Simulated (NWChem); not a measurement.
# Run report: BSiH4O2F, single-point calculation (part 1 of 2)

System: BSiH4O2F, multiplicity 3, SMILES O[SiH2]B(O)F.
Method: SVWN5/def2-SVP, UKS (NWChem 7.3.0).

The geometry is that of the parent species in another charge or spin state. The geometry comes from this level: PBE0-D4/def2-TZVP.

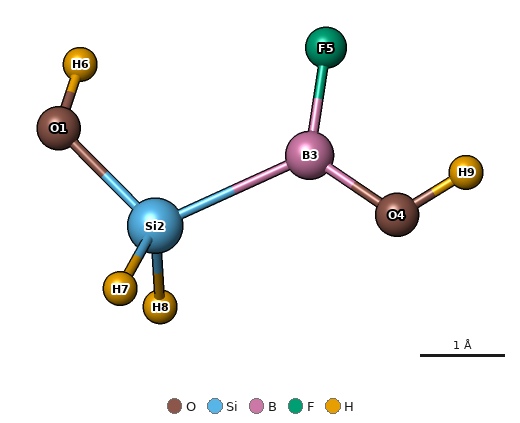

Figure 1. The structure as given in the input (ball-and-stick view, seen at a tilt; atoms are numbered from 1 in the order of the input). Bond lengths as drawn: B–F 1.34 Å, B–O 1.35 Å, B–Si 2.04 Å, H–O 0.96 Å, H–Si 1.48 to 1.49 Å and O–Si 1.65 Å.

**Input file**
```
start bfh4o2si
memory 2200 mb

geometry noautosym nocenter noautoz
O        1.152500       0.650100       1.703000
Si       0.837600      -0.439800       0.500200
B       -0.701500       0.194000      -0.670900
O       -0.968000      -0.381600      -1.859000
F       -1.488500       1.196900      -0.250400
H        0.401000       1.098100       2.092900
H        2.093300      -0.579800      -0.278100
H        0.493300      -1.781600       1.056300
H       -1.731300      -0.002600      -2.311100
end

basis spherical bse
O library def2-SVP
Si library def2-SVP
B library def2-SVP
F library def2-SVP
H library def2-SVP
end

dft
xc slater vwn_5
mult 3
grid fine
convergence energy 1e-08
maxiter 100
mulliken
noprint "final vectors analysis"
end

task dft energy
```

Hardware: 1 thread of AMD EPYC (Zen 5), 32 GiB of memory available, shared host.

Launch command:
```bash
nwchem bfh4o2si.nw > bfh4o2si.out
```

**The program's output**
```
Northwest Computational Chemistry Package (NWChem) 7.3.0
             --------------------------------------------------------

           Job information
           ---------------

    nwchem branch   = 7.3.0
    use scalapack   = T
    input           = bfh4o2si.nw
    prefix          = bfh4o2si.
    data base       = ./bfh4o2si.db
    status          = startup
    nproc           =        1

           Memory information
           ------------------

    heap     =     72089600 doubles =      550.0 Mbytes
    stack    =     72089597 doubles =      550.0 Mbytes
    global   =    144179200 doubles =     1100.0 Mbytes (distinct from heap & stack)
    total    =    288358397 doubles =     2200.0 Mbytes
    verify   = yes
    hardfail = no

           Directory information
           ---------------------

  0 permanent = .
  0 scratch   = .

                                NWChem Input Module
                                -------------------

 Scaling coordinates for geometry "geometry" by  1.889725989
 (inverse scale =  0.529177249)

                             Geometry "geometry" -> ""
                             -------------------------

 Output coordinates in angstroms (scale by  1.889725989 to convert to a.u.)

  No.       Tag          Charge          X              Y              Z
 ---- ---------------- ---------- -------------- -------------- --------------
    1 O                    8.0000     1.15250000     0.65010000     1.70300000
    2 Si                  14.0000     0.83760000    -0.43980000     0.50020000
    3 B                    5.0000    -0.70150000     0.19400000    -0.67090000
    4 O                    8.0000    -0.96800000    -0.38160000    -1.85900000
    5 F                    9.0000    -1.48850000     1.19690000    -0.25040000
    6 H                    1.0000     0.40100000     1.09810000     2.09290000
    7 H                    1.0000     2.09330000    -0.57980000    -0.27810000
    8 H                    1.0000     0.49330000    -1.78160000     1.05630000
    9 H                    1.0000    -1.73130000    -0.00260000    -2.31110000

      Atomic Mass
      -----------

      O                 15.994910
      Si                27.976930
      B                 11.009310
      F                 18.998400
      H                  1.007825

 Effective nuclear repulsion energy (a.u.)     215.3565446360

            Nuclear Dipole moment (a.u.)
            ----------------------------
        X                 Y               Z
 ---------------- ---------------- ----------------
    -4.6209469599    12.2208579681     1.3354693561

            XYZ format geometry
            -------------------
     9
 geometry
 O                     1.15250000     0.65010000     1.70300000
 Si                    0.83760000    -0.43980000     0.50020000
 B                    -0.70150000     0.19400000    -0.67090000
 O                    -0.96800000    -0.38160000    -1.85900000
 F                    -1.48850000     1.19690000    -0.25040000
 H                     0.40100000     1.09810000     2.09290000
 H                     2.09330000    -0.57980000    -0.27810000
 H                     0.49330000    -1.78160000     1.05630000
 H                    -1.73130000    -0.00260000    -2.31110000

 ==============================================================================
                                internuclear distances
 ------------------------------------------------------------------------------
       center one      |      center two      | atomic units |  angstroms
 ------------------------------------------------------------------------------
    2 Si               |   1 O                |     3.12450  |     1.65341
    3 B                |   2 Si               |     3.84596  |     2.03519
    4 O                |   3 B                |     2.54512  |     1.34682
    5 F                |   3 B                |     2.53674  |     1.34239
    6 H                |   1 O                |     1.81008  |     0.95785
    7 H                |   2 Si               |     2.80428  |     1.48396
    8 H                |   2 Si               |     2.82083  |     1.49272
    9 H                |   4 O                |     1.82303  |     0.96471
 ------------------------------------------------------------------------------
                         number of included internuclear distances:          8
 ==============================================================================

 ==============================================================================
                                 internuclear angles
 ------------------------------------------------------------------------------
        center 1       |       center 2       |       center 3       |  degrees
 ------------------------------------------------------------------------------
    2 Si               |   1 O                |   6 H                |   117.07
    1 O                |   2 Si               |   3 B                |   110.94
    1 O                |   2 Si               |   7 H                |   106.41
    1 O                |   2 Si               |   8 H                |   111.44
    3 B                |   2 Si               |   7 H                |   111.56
    3 B                |   2 Si               |   8 H                |   108.66
    7 H                |   2 Si               |   8 H                |   107.80
    2 Si               |   3 B                |   4 O                |   121.61
    2 Si               |   3 B                |   5 F                |   119.72
    4 O                |   3 B                |   5 F                |   118.66
    3 B                |   4 O                |   9 H                |   113.71
 ------------------------------------------------------------------------------
                            number of included internuclear angles:         11
 ==============================================================================

                      Basis "ao basis" -> "" (spherical)
                      -----
  [basis functions not shown]

 Summary of "ao basis" -> "" (spherical)
 ------------------------------------------------------------------------------
       Tag                 Description            Shells   Functions and Types
 ---------------- ------------------------------  ------  ---------------------
 O                          def2-SVP                 6       14   3s2p1d
 Si                         def2-SVP                 8       18   4s3p1d
 B                          def2-SVP                 6       14   3s2p1d
 F                          def2-SVP                 6       14   3s2p1d
 H                          def2-SVP                 3        5   2s1p

                                 NWChem DFT Module
                                 -----------------

 Summary of "ao basis" -> "ao basis" (spherical)
 ------------------------------------------------------------------------------
       Tag                 Description            Shells   Functions and Types
 ---------------- ------------------------------  ------  ---------------------
 O                          def2-SVP                 6       14   3s2p1d
 Si                         def2-SVP                 8       18   4s3p1d
 B                          def2-SVP                 6       14   3s2p1d
 F                          def2-SVP                 6       14   3s2p1d
 H                          def2-SVP                 3        5   2s1p

  Caching 1-el integrals
  itol2e modified to match energy
  convergence criterion.
  tol_rho modified to match energy
  convergence criterion.

            General Information
            -------------------
          SCF calculation type: DFT
          Wavefunction type:  spin polarized.
          No. of atoms     :     9
          No. of electrons :    48
           Alpha electrons :    25
            Beta electrons :    23
          Charge           :     0
          Spin multiplicity:     3
          Use of symmetry is: off; symmetry adaption is: off
          Maximum number of iterations: 100
          AO basis - number of functions:    94
                     number of shells:    44
          Convergence on energy requested:  1.00D-08
          Convergence on density requested:  1.00D-05
          Convergence on gradient requested:  5.00D-04

              XC Information
              --------------
                        Slater Exchange Functional  1.000 local
                      VWN V Correlation Functional  1.000 local

             Grid Information
             ----------------
          Grid used for XC integration:  fine
          Radial quadrature: Mura-Knowles
          Angular quadrature: Lebedev.
          Tag              B.-S. Rad. Rad. Pts. Rad. Cut. Ang. Pts.
          ---              ---------- --------- --------- ---------
          O                   0.60       70          12.0       590
          Si                  1.10      123          11.0       770
          B                   0.85       70          10.0       590
          F                   0.50       70          11.0       590
          H                   0.35       60          12.0       590
          Grid pruning is: on
          Number of quadrature shells:   643
          Spatial weights used:  Erf1

          Convergence Information
          -----------------------
          Convergence aids based upon iterative change in
          total energy or number of iterations.
          Levelshifting, if invoked, occurs when the
          HOMO/LUMO gap drops below (HL_TOL):  1.00D-02
          DIIS, if invoked, will attempt to extrapolate
          using up to (NFOCK): 10 stored Fock matrices.

                    Damping( 0%)  Levelshifting(0.5)       DIIS
                  --------------- ------------------- ---------------
          dE  on:    start            ASAP                start
          dE off:    2 iters        100 iters           100 iters

      Screening Tolerance Information
      -------------------------------
          Density screening/tol_rho:  1.00D-11
          AO Gaussian exp screening on grid/accAOfunc:  18
          CD Gaussian exp screening on grid/accCDfunc:  20
          XC Gaussian exp screening on grid/accXCfunc:  20
          Schwarz screening/accCoul:  1.00D-09
```
